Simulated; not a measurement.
**Scatterers in a linear Cu chain**

Wanted: T(E), conductance and thermopower of the chain with each of a few defects.

Program: an electronic-structure code. Level of theory: DFT PBEsol, plane waves, PAW; relaxation of a chain's period, in the first sound run; inputs show where later runs differ. Results are calculated unless marked as measured.

### 1. The structure

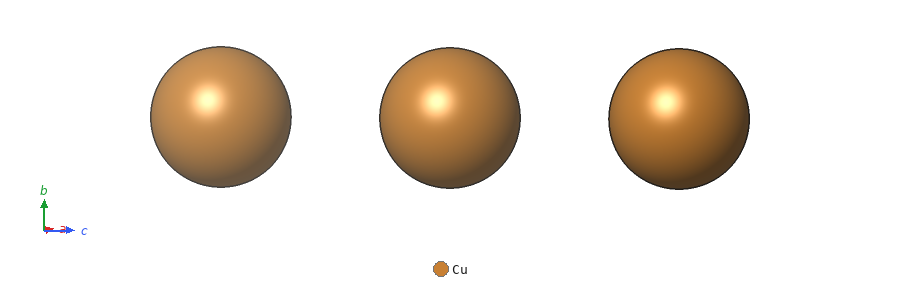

The starting structure, seen from the side, with the c axis across the page (copper orange). 1×1×2 cells are drawn. Some periodic images of atoms are drawn too.

The cell holds 1 atom: 1 Cu. Its edges and angles: a = 7.500 Å, b = 7.500 Å, c = 2.455 Å, α = 90.0°, β = 90.0°, γ = 90.0°. Vacuum lies along a and b. The structure's axis is c.

### 2. The relaxed wire

Band widths follow the bond lengths, so the chain is relaxed first. The atoms and the third cell vector are free; the box across stays fixed as vacuum. Moments are seeded so that a magnetic state can form if it lies lower. A Fermi-Dirac smearing is set since the result may be a metal. The pressure printed is a third of the stress's trace over the whole box, vacuum included; only the stress along the axis is relaxed.

Contents of input.yaml:

```yaml
crystal:
  lattice:
    - [7.5, 0.0, 0.0]
    - [0.0, 7.5, 0.0]
    - [0.0, 0.0, 2.4552]
  atoms:
    - { symbol: Cu, position: [0.5, 0.5, 0.0], spin: 0.5 }
magnetization:
  spin_polarized: true
kpoints:
  mp_grid: { grid: [1, 1, 33] }
scf:
  occupations: { method: fermi_dirac, width: 0.05 }
hamiltonian:
  xc: pbesol
relax:
  cell: { fix: [a, b, alpha, beta, gamma] }
  max_steps: 60
```

Command:

```console
$ dft run input.yaml --threads 4 --pin off --max-ram 8192MiB --backend cpu --events-out ev --progress --plain --runs-dir out
```

Numbers of over 12 decimals in the logs are rounded to 6 here.

The log of the run:

```text
Engine: dft, x86_64-unknown-linux-gnu
Pseudopotentials: kind: paw
Pseudopotential: Cu, paw, valence charge 19, recommended cutoff 420 eV (normal), Cu.paw
Functional definition: PBEsol
  exchange = pbesol_x
  correlation = pbesol_c
Crystal: 1 atoms, lattice volume = 138.105 Å³
Basis set: ecut = 420 eV, 2681 PW (Γ), exchange–correlation on 108×108×36 points (8 copies of the dense FFT grid, shifted against one another)
Bands: 14, of which v1, the nominal top of the filled ones, is band 10 counted from 1 (9 counted from 0)
Symmetry: 16 space group operations
Space group: P4/mmm (ITA 123), of the structure as read, at distance tolerance 5.2e-5 Å
Magnetic group: BNS 123.339 (UNI 999), of the structure as read, at distance tolerance 5.2e-5 Å
k-points: 17 of 33
Non-local potential: Cu, projectors of the file, l = 0: 3, l = 1: 2, l = 2: 3, l = 3: 1
PAW form: soft (Blöchl's): semilocal exchange-correlation on the pseudo side does not see the compensation charge
PAW frozen core: Cu, regenerated for the run's functional, and the local potential with it (the file was generated under x = pbe(κ = 0.804, μ = 0.219515), c = pbe(β = 0.066725))
PAW one-centre angular grid: Cu, 590 points (default); XC on 64 Gauss nodes
Initial density: superposition of atomic densities (neutral atoms: chi_scale 0, normalization atom)
Starting moments: Σ|m| = 0.5 μB on 1 of 1 site
Initial wavefunctions: pseudopotential atomic-orbital guess
Functional: x = pbesol(κ = 0.804, μ = 0.123457), c = pbesol(β = 0.046)
SCF iter   1: F=—  HF=-6586.498395 eV  |F-HF|=—  |Δ(HF+E_count)|=         —  Δρ=2.98e-2 (↑2.98e-2 ↓2.02e-2)  dr2=2.08e0  dr2_m=4.67e-2  M=0.338 μB ∫|m|=0.350 μB  β_m=0.30  ethr=3.10e-3  ⟨swp⟩=5.0  Hψ=2654  notcnv=0
preconditioner: auto → LDOS  [metal: Δε(μ)=0.028 eV  Ē_g=6.009 eV  σ=0.050 eV  W_gap=0.14  n_scr=20 (ndim 8)  ℏωp=10.5 eV  f_vac=0.741  D(μ)=2.71/eV (n_scr^D=20)]
spin=Collinear: LDOS preconditioning applied to the charge; magnetization (m = ρ↑ − ρ↓) channel mixes plain (no charge-response kernel on spin).
SCF iter   2: F=—  HF=-6586.267843 eV  |F-HF|=—  |Δ(HF+E_count)|=   2.31e-1  Δρ=1.74e-2 (↑1.74e-2 ↓5.14e-3)  dr2=2.28e-1  dr2_m=1.39e-1  M=0.175 μB ∫|m|=0.199 μB  β_m=0.30  ethr=3.10e-3  ⟨swp⟩=2.0  Hψ=1058  notcnv=0  defer=6
SCF iter   3: F=—  HF=-6586.260168 eV  |F-HF|=—  |Δ(HF+E_count)|=   7.67e-3  Δρ=1.28e-2 (↑1.28e-2 ↓4.91e-3)  dr2=1.01e-1  dr2_m=9.25e-2  M=0.151 μB ∫|m|=0.172 μB  β_m=0.30  ethr=1.20e-3  ⟨swp⟩=1.0  Hψ=470  notcnv=0  defer=6
SCF iter   4: F=—  HF=-6586.264267 eV  |F-HF|=—  |Δ(HF+E_count)|=   4.10e-3  Δρ=8.75e-3 (↑8.00e-3 ↓8.75e-3)  dr2=6.71e-3  dr2_m=8.73e-2  M=0.111 μB ∫|m|=0.119 μB  β_m=0.30  ethr=5.30e-4  ⟨swp⟩=2.0  Hψ=612  notcnv=0  defer=6
SCF iter   5: F=—  HF=-6586.286966 eV  |F-HF|=—  |Δ(HF+E_count)|=   2.27e-2  Δρ=7.89e-3 (↑6.14e-3 ↓7.89e-3)  dr2=2.95e-3  dr2_m=6.21e-2  M=0.084 μB ∫|m|=0.094 μB  β_m=0.30  ethr=3.53e-5  ⟨swp⟩=2.1  Hψ=816  notcnv=0  defer=6
SCF iter   6: F=—  HF=-6586.290731 eV  |F-HF|=—  |Δ(HF+E_count)|=   3.76e-3  Δρ=6.23e-3 (↑4.62e-3 ↓6.23e-3)  dr2=2.56e-3  dr2_m=3.71e-2  M=0.074 μB ∫|m|=0.083 μB  β_m=0.30  ethr=1.56e-5  ⟨swp⟩=1.8  Hψ=547  notcnv=0  defer=6
SCF iter   7: F=—  HF=-6586.292960 eV  |F-HF|=—  |Δ(HF+E_count)|=   2.23e-3  Δρ=4.27e-3 (↑4.27e-3 ↓2.59e-3)  dr2=2.73e-3  dr2_m=1.49e-2  M=0.085 μB ∫|m|=0.091 μB  β_m=0.30  ethr=1.35e-5  ⟨swp⟩=2.0  Hψ=791  notcnv=0  defer=6
SCF iter   8: F=—  HF=-6586.293643 eV  |F-HF|=—  |Δ(HF+E_count)|=   6.83e-4  Δρ=3.59e-3 (↑2.94e-3 ↓3.59e-3)  dr2=3.96e-4  dr2_m=1.35e-2  M=0.065 μB ∫|m|=0.072 μB  β_m=0.30  ethr=1.35e-5  ⟨swp⟩=2.0  Hψ=669  notcnv=0  defer=6
SCF iter   9: F=—  HF=-6586.294346 eV  |F-HF|=—  |Δ(HF+E_count)|=   7.03e-4  Δρ=2.77e-3 (↑2.34e-3 ↓2.77e-3)  dr2=1.84e-4  dr2_m=8.26e-3  M=0.060 μB ∫|m|=0.066 μB  β_m=0.30  ethr=2.08e-6  ⟨swp⟩=1.9  Hψ=663  notcnv=0  defer=7
Mixer restart at iter 9: flushing history
spin-set hold released at iteration 9 (site moments contracting): the magnetisation degrees of freedom join the quasi-Newton model from the next iteration; the mixer history was flushed
SCF iter  10: F=—  HF=-6586.294793 eV  |F-HF|=—  |Δ(HF+E_count)|=   4.47e-4  Δρ=2.23e-3 (↑1.88e-3 ↓2.23e-3)  dr2=1.35e-4  dr2_m=5.34e-3  M=0.055 μB ∫|m|=0.061 μB  β_m=0.52  ethr=9.66e-7  ⟨swp⟩=1.9  Hψ=647  notcnv=0  defer=7
SCF iter  11: F=—  HF=-6586.295678 eV  |F-HF|=—  |Δ(HF+E_count)|=   8.85e-4  Δρ=9.13e-4 (↑5.33e-4 ↓9.13e-4)  dr2=1.52e-4  dr2_m=6.60e-4  M=0.031 μB ∫|m|=0.035 μB  β_m=0.64  ethr=7.09e-7  ⟨swp⟩=2.2  Hψ=880  notcnv=0  defer=7
SCF iter  12: F=—  HF=-6586.295817 eV  |F-HF|=—  |Δ(HF+E_count)|=   1.39e-4  Δρ=4.28e-4 (↑4.28e-4 ↓9.78e-5)  dr2=9.40e-5  dr2_m=7.95e-5  M=0.018 μB ∫|m|=0.020 μB  β_m=0.59  ethr=7.09e-7  ⟨swp⟩=2.0  Hψ=689  notcnv=0  defer=7
SCF iter  13: F=—  HF=-6586.295859 eV  |F-HF|=—  |Δ(HF+E_count)|=   4.17e-5  Δρ=2.06e-4 (↑2.06e-4 ↓1.38e-4)  dr2=3.79e-6  dr2_m=3.71e-5  M=0.013 μB ∫|m|=0.014 μB  β_m=0.80  ethr=4.95e-7  ⟨swp⟩=1.9  Hψ=652  notcnv=0  defer=7
SCF iter  14: F=—  HF=-6586.295901 eV  |F-HF|=—  |Δ(HF+E_count)|=   4.27e-5  Δρ=1.55e-4 (↑1.41e-4 ↓1.55e-4)  dr2=7.79e-5  dr2_m=1.35e-7  M=0.000 μB ∫|m|=0.000 μB  β_m=0.80  ethr=1.99e-8  ⟨swp⟩=2.2  Hψ=939  notcnv=0  defer=7
SCF iter  15: F=—  HF=-6586.295892 eV  |F-HF|=—  |Δ(HF+E_count)|=   9.34e-6  Δρ=2.01e-5 (↑2.01e-5 ↓4.66e-6)  dr2=6.51e-7  dr2_m=9.61e-8  M=0.001 μB ∫|m|=0.001 μB  β_m=0.87  ethr=1.99e-8  ⟨swp⟩=2.0  Hψ=782  notcnv=0  defer=7
SCF iter  16: F=—  HF=-6586.295893 eV  |F-HF|=—  |Δ(HF+E_count)|=   4.64e-7  Δρ=1.01e-5 (↑4.82e-6 ↓1.01e-5)  dr2=2.38e-8  dr2_m=6.91e-8  M=0.000 μB ∫|m|=0.001 μB  β_m=0.93  ethr=5.26e-10  ⟨swp⟩=2.1  Hψ=1613  notcnv=0
SCF iter  17: F=—  HF=-6586.295893 eV  |F-HF|=—  |Δ(HF+E_count)|=   4.42e-8  Δρ=2.36e-6 (↑2.36e-6 ↓1.29e-6)  dr2=1.14e-9  dr2_m=4.19e-9  M=0.000 μB ∫|m|=0.000 μB  β_m=0.97  ethr=1.25e-10  ⟨swp⟩=3.4  Hψ=1285  notcnv=0
SCF iter  18: F=—  HF=-6586.295893 eV  |F-HF|=—  |Δ(HF+E_count)|=   2.07e-9  Δρ=9.56e-7 (↑9.56e-7 ↓2.21e-7)  dr2=5.11e-10  dr2_m=4.29e-10  M=0.000 μB ∫|m|=0.000 μB  β_m=0.98  ethr=5.98e-12  ⟨swp⟩=2.9  Hψ=1040  notcnv=0
SCF iter  19: F=-6586.295893 eV  HF=-6586.295893 eV  |F-HF|=1.27e-11  |Δ(HF+E_count)|=  1.68e-10  Δρ=1.31e-7 (↑1.31e-7 ↓2.55e-8)  dr2=2.02e-11  dr2_m=3.99e-12  M=0.000 μB ∫|m|=0.000 μB  ethr=2.69e-12  ⟨swp⟩=2.1  Hψ=939  notcnv=0
[...]
iter 11 did not close the SCF: its close was put off for a magnetic moment that had not settled (scf_convergence_deferred on its scf_iter line)
SCF iter  11: F=-6586.390887 eV  HF=-6586.390887 eV  |F-HF|=3.77e-10  |Δ(HF+E_count)|=   2.48e-8  Δρ=2.10e-6 (↑1.91e-6 ↓2.10e-6)  dr2=9.12e-10  dr2_m=4.49e-9  M=0.000 μB ∫|m|=0.000 μB  β_m=0.90  ethr=7.02e-11  ⟨swp⟩=2.1  Hψ=1749  notcnv=0
iter 12 did not close the SCF: its close was put off for a magnetic moment that had not settled (scf_convergence_deferred on its scf_iter line)
SCF iter  12: F=-6586.390887 eV  HF=-6586.390887 eV  |F-HF|=5.46e-12  |Δ(HF+E_count)|=   6.90e-9  Δρ=4.94e-7 (↑2.86e-7 ↓4.94e-7)  dr2=6.31e-11  dr2_m=1.64e-10  M=0.000 μB ∫|m|=0.000 μB  β_m=0.95  ethr=4.80e-12  ⟨swp⟩=1.8  Hψ=1689  notcnv=0
SCF iter  13: F=-6586.390887 eV  HF=-6586.390887 eV  |F-HF|=5.46e-12  |Δ(HF+E_count)|=  2.75e-10  Δρ=5.55e-8 (↑5.55e-8 ↓2.52e-8)  dr2=1.40e-12  dr2_m=1.73e-12  M=0.000 μB ∫|m|=0.000 μB  ethr=1.00e-12  ⟨swp⟩=1.6  Hψ=1457  notcnv=0
the starting moments were not kept: the SCF closed with an absolute magnetisation of 9.3e-6 μB, where they sum to 0.5 μB in size (1 site). That is at most 0.1 of that sum. Measured as dr2_m measures the in/out step, that magnetisation stands 2.2e-10 eV from none, at or under the dr2_threshold of 1.0e-7 eV: it is no larger than a step whose dr2_m would equal this threshold.
SCF 3 converged in 13 iterations: F = -6586.390887 eV  dr2 = 1.40e-12
relax step   3: F+E_penalty+E_count = -6586.39088676 eV  Δ(F+E_penalty+E_count) = -4.379e-2 eV  max|allowed force component| = 0.000e0 eV/Å  Δτ_max = 0.0000 Å  P = -0.102 GPa  Ω = 127.337 Å³  energy of the carried Pulay correction = +8.882e-4 eV  fix = [a, b, alpha, beta, gamma]  reactions: a -0.096, b -0.096 GPa  (13 SCF iters, dr2 threshold 1.00e-7 eV, accepted)
[...]
relax step   4: F+E_penalty+E_count = -6586.39103992 eV  Δ(F+E_penalty+E_count) = -1.532e-4 eV  max|allowed force component| = 0.000e0 eV/Å  Δτ_max = 0.0000 Å  P = -0.050 GPa  Ω = 126.860 Å³  energy of the carried Pulay correction = +9.285e-4 eV  fix = [a, b, alpha, beta, gamma]  reactions: a -0.096, b -0.096 GPa  (10 SCF iters, dr2 threshold 3.30e-8 eV, accepted)
Basis set: ecut = 420 eV, 2479 PW (Γ), exchange–correlation on 108×108×32 points (8 copies of the dense FFT grid, shifted against one another)
Initial wavefunctions: pseudopotential atomic-orbital guess (no wavefunctions were taken with the density)
iter 1 solved again at ethr=2.23e-7 eV; its pass at ethr=3.10e-3 eV (dr2=4.24e-5 eV) is discarded
SCF iter   1: F=—  HF=-6586.390095 eV  |F-HF|=—  |Δ(HF+E_count)|=         —  Δρ=5.09e-5 (↑5.09e-5 ↓5.09e-5)  dr2=1.97e-6  dr2_m=6.58e-12  M=-0.000 μB ∫|m|=0.000 μB  β_m=0.30  ethr=2.23e-7  ⟨swp⟩=3.4  Hψ=3990  notcnv=0
preconditioner: auto → LDOS  [metal: Δε(μ)=0.108 eV  Ē_g=7.234 eV  σ=0.050 eV  W_gap=0.48  n_scr=20 (ndim 8)  ℏωp=10.9 eV  f_vac=0.756  D(μ)=1.80/eV (n_scr^D=8)]
spin=Collinear: LDOS preconditioning applied to the charge; magnetization (m = ρ↑ − ρ↓) channel mixes plain (no charge-response kernel on spin).
SCF iter   2: F=—  HF=-6586.390098 eV  |F-HF|=—  |Δ(HF+E_count)|=   3.09e-6  Δρ=7.51e-5 (↑7.51e-5 ↓7.51e-5)  dr2=1.61e-5  dr2_m=4.43e-12  M=-0.000 μB ∫|m|=0.000 μB  β_m=0.30  ethr=1.04e-8  ⟨swp⟩=2.0  Hψ=762  notcnv=0
SCF iter   3: F=—  HF=-6586.390099 eV  |F-HF|=—  |Δ(HF+E_count)|=   1.84e-7  Δρ=5.36e-5 (↑5.36e-5 ↓5.36e-5)  dr2=8.79e-6  dr2_m=2.85e-12  M=-0.000 μB ∫|m|=0.000 μB  β_m=0.65  ethr=1.04e-8  ⟨swp⟩=1.6  Hψ=600  notcnv=0
SCF iter   4: F=—  HF=-6586.390099 eV  |F-HF|=—  |Δ(HF+E_count)|=   1.12e-8  Δρ=1.84e-5 (↑1.84e-5 ↓1.84e-5)  dr2=1.46e-6  dr2_m=2.35e-13  M=-0.000 μB ∫|m|=0.000 μB  β_m=0.62  ethr=1.04e-8  ⟨swp⟩=1.6  Hψ=552  notcnv=0
SCF iter   5: F=—  HF=-6586.390099 eV  |F-HF|=—  |Δ(HF+E_count)|=   3.20e-7  Δρ=1.13e-6 (↑1.12e-6 ↓1.13e-6)  dr2=3.48e-9  dr2_m=1.05e-13  M=-0.000 μB ∫|m|=0.000 μB  β_m=0.77  ethr=7.66e-9  ⟨swp⟩=2.5  Hψ=704  notcnv=0
SCF iter   6: F=—  HF=-6586.390099 eV  |F-HF|=—  |Δ(HF+E_count)|=   1.06e-8  Δρ=4.57e-7 (↑4.57e-7 ↓4.46e-7)  dr2=4.56e-10  dr2_m=8.98e-14  M=-0.000 μB ∫|m|=0.000 μB  β_m=0.88  ethr=1.83e-11  ⟨swp⟩=2.0  Hψ=652  notcnv=0
SCF iter   7: F=—  HF=-6586.390099 eV  |F-HF|=—  |Δ(HF+E_count)|=   2.71e-8  Δρ=8.78e-8 (↑8.78e-8 ↓7.53e-8)  dr2=1.66e-11  dr2_m=8.13e-14  M=-0.000 μB ∫|m|=0.000 μB  β_m=0.92  ethr=2.40e-12  ⟨swp⟩=2.2  Hψ=622  notcnv=0
SCF iter   8: F=-6586.390099 eV  HF=-6586.390099 eV  |F-HF|=5.46e-12  |Δ(HF+E_count)|=  7.28e-12  Δρ=1.31e-8 (↑6.01e-9 ↓1.31e-8)  dr2=1.21e-13  dr2_m=7.19e-14  M=-0.000 μB ∫|m|=0.000 μB  ethr=1.00e-12  ⟨swp⟩=4.9  Hψ=1644  notcnv=0
the starting moments were not kept: the SCF closed with an absolute magnetisation of 2.2e-6 μB, where they sum to 0.5 μB in size (1 site). That is at most 0.1 of that sum.
SCF 5 converged in 8 iterations: F = -6586.390099 eV  dr2 = 1.21e-13
relax step   5: F+E_penalty+E_count = -6586.39009895 eV  Δ(F+E_penalty+E_count) = +9.410e-4 eV  max|allowed force component| = 0.000e0 eV/Å  Δτ_max = 0.0000 Å  P = -0.051 GPa  Ω = 126.860 Å³  fix = [a, b, alpha, beta, gamma]  reactions: a -0.094, b -0.094 GPa  stress off target by 3.57e-2 GPa on what of the cell is left free  SCF on the basis re-selected at this cell (its energy is not comparable with the rows above)  (8 SCF iters)
basis re-selected at this cell: Δ(F+E_penalty+E_count) = +9.410e-4 eV, ΔP = -0.000 GPa vs the last step (what re-selecting the basis moved, of the pressure what is left beyond the Pulay correction that the steps carried, after the strain that the cell walked since its last selection, with what the two solves' SCF thresholds leave and, on support functions, any second-order correction that the steps lacked; it is no measure of the basis error at this ecutwfc). The dense FFT grid was sized anew with the basis: this SCF ran on 54×54×16 points, the steps before it on 54×54×18, so part of this shift can come from that change (see relax.cell in the input reference). [rest of the remark cut]
SCF converged after 8 iterations
Magnetization: -0.0000 μB (9.5000 up, 9.5000 down)
Absolute magnetization: 0.0000 μB (∫|ρ↑−ρ↓|, with the PAW one-centre terms)
Spin contamination: 0.0000 ħ² per cell (⟨S²⟩ above its minimum at these occupations)
Per-site moments (μB) at R_I (Å): [(-2.129745744863902e-6, 0.930308)]
Free energy (F): -6586.390099 eV
Harris-Foulkes:  -6586.390099 eV  (|F-HF|=5.46e-12)
Internal energy: -6586.374396 eV  (E = F + TS)
E sigma→0 (E₀):  -6586.382248 eV
Entropy (-TS):   -0.015703 eV (-15.703 meV/atom)
Fermi energy:    -3.296299 eV
--- Per-component energies (eV) ---
  E_band       = -702.309087
  E_kinetic    = 300.417060
  E_local      = -9272.959411  (includes V_loc(G=0)·N_el)
  E_nonlocal   = 403.066896
  E_hartree    = 4222.977950
  E_xc         = -85.077187
  E_vxc        = -110.051244  (∫ρ·V_xc dr)
  E_paw        = -1636.765316  (= ΣΔE_a)
  E_vpaw       = -468.738582  (= ΣTr[D̂ρ^β])
  E_aug_tail   = 0.000258  (compensation charges beyond the density's cutoff)
  E_ewald      = -518.240848
  E_core_change = 0.206202  (= ΣΔE_core)
  E_smearing   = -0.015703  (= −TS)
  E_closure    = 0.000000  (closes the sum)
  Σ components = -6586.390099   (vs F -6586.390099, Δ=0.00e0)
--- Forces (eV/Å), atoms counted from 1 ---
  atom   1  Cu     0.00000000     0.00000000     0.00000000
  max |Σ_I F_I| component: 1.51e-28 eV/Å
--- Stress (GPa, compression-positive) ---
       -0.094046       0.000000       0.000000
        0.000000      -0.094046       0.000000
        0.000000       0.000000       0.035717
  P = ⅓ Tr σ = -0.0508 GPa (-0.508 kbar)
--- Relaxed structure (4 steps of the walk, 4 accepted, 1 SCFs on fresh bases) ---
  F+E_penalty+E_count = -6586.39009895 eV   max|allowed force component| = 0.000e0 eV/Å   (the final SCF, on the basis selected at the relaxed cell)
  cell:  # Å, volume = 126.8602 Å³
    - [7.5, 0.0, 0.0]
    - [0.0, 7.5, 0.0]
    - [0.0, 0.0, 2.255292]
  atoms:
    - { symbol: Cu, position: [0.5, 0.5, 0.0] }
```

Wall time 5.3 s (4 threads of Intel Xeon Platinum 8488C (Sapphire Rapids), shared host); peak memory 0.47 GiB.

Relaxation path:

```csv
step,energy less that of the first step (eV),largest force component (eV/Å),pressure (GPa),volume (Å³)
1,0.0000,0.0000,-0.84,138.10
2,-0.0512,0.0000,-0.65,134.15
3,-0.0950,0.0000,-0.10,127.34
4,-0.0951,0.0000,-0.05,126.86
5*,-0.0942,0.0000,-0.05,126.86
```

Relaxation steps marked * repeat the geometry before them on a plane-wave basis chosen anew for their cell, so energy and pressure can jump there.

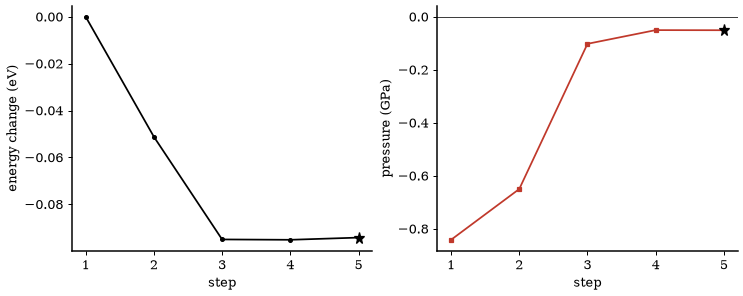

Energy and pressure along the relaxation. Stars mark steps on a basis chosen anew.

```csv
cell as run,before,after,change
c (Å),2.455,2.255,-8.1 %
```

The relaxed structure:

```cif
data_structure
_symmetry_space_group_name_H-M 'P 1'
_symmetry_Int_Tables_number 1
_cell_length_a 7.5000
_cell_length_b 7.5000
_cell_length_c 2.2553
_cell_angle_alpha 90.000
_cell_angle_beta 90.000
_cell_angle_gamma 90.000
_cell_volume 126.86
loop_
_atom_site_label
_atom_site_type_symbol
_atom_site_fract_x
_atom_site_fract_y
_atom_site_fract_z
_atom_site_occupancy
Cu1 Cu 0.50000 0.50000 0.00000 1
```

This step gave:

```yaml
energy_at_zero_smearing: -6586.3822 eV
cell_length_along_the_wire: 2.255 Å
```

The cell's length comes to 2.255 Å with no moment.

[end of part 1 of 6]

[Logs are printed without paths, hosts, clocks, repeated set-up lines and the standing remarks that a program may print on its own settings, such as how far it seeks lower states.]

[Hosts, paths, dates, database ids (printed as entryN), source tags and the programs' standing remarks are cut or masked in the printed files.]
